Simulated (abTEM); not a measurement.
# Atom columns of KZnF₃ along [001]: a STEM simulation

KZnF₃ in the cubic space group Pm3̄m, with a = 4.100 Å. Multislice simulation (abTEM) with 200 keV electrons focused to a probe of 25 mrad half-angle, through 16 Å of crystal along [001], with the atoms at rest. The potential is that of free atoms plus the change by bonding from a PBE density from GPAW (a 550 eV cutoff and 5 × 5 × 5 k-points). Symbols in the lower left quarter mark the atom columns.

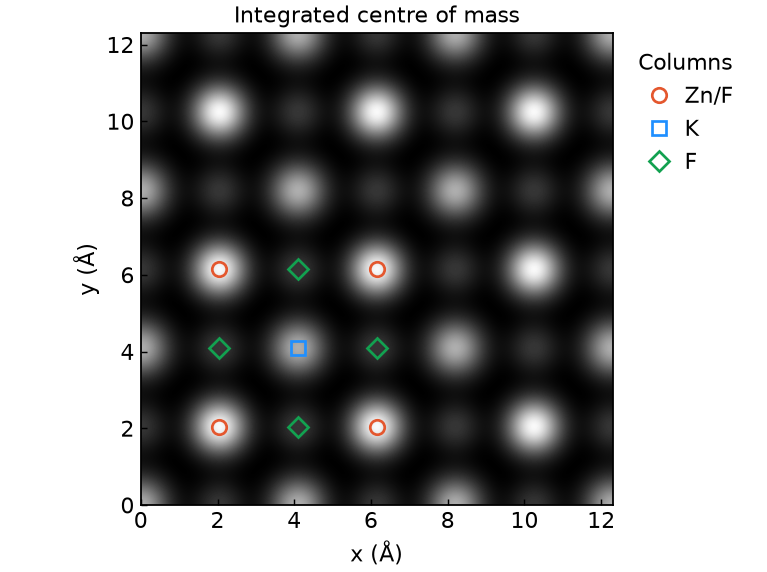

The integrated centre-of-mass signal is built from the deflection of the beam and is bright on the atoms; here the Zn/F column is the brightest and F the faintest of the columns. In the length of one repeat the Zn/F column holds two atoms and the K column one.

Run time: 16 s on 1 thread of Arm Neoverse V1, shared host (abTEM, STEM image, KZnF3).
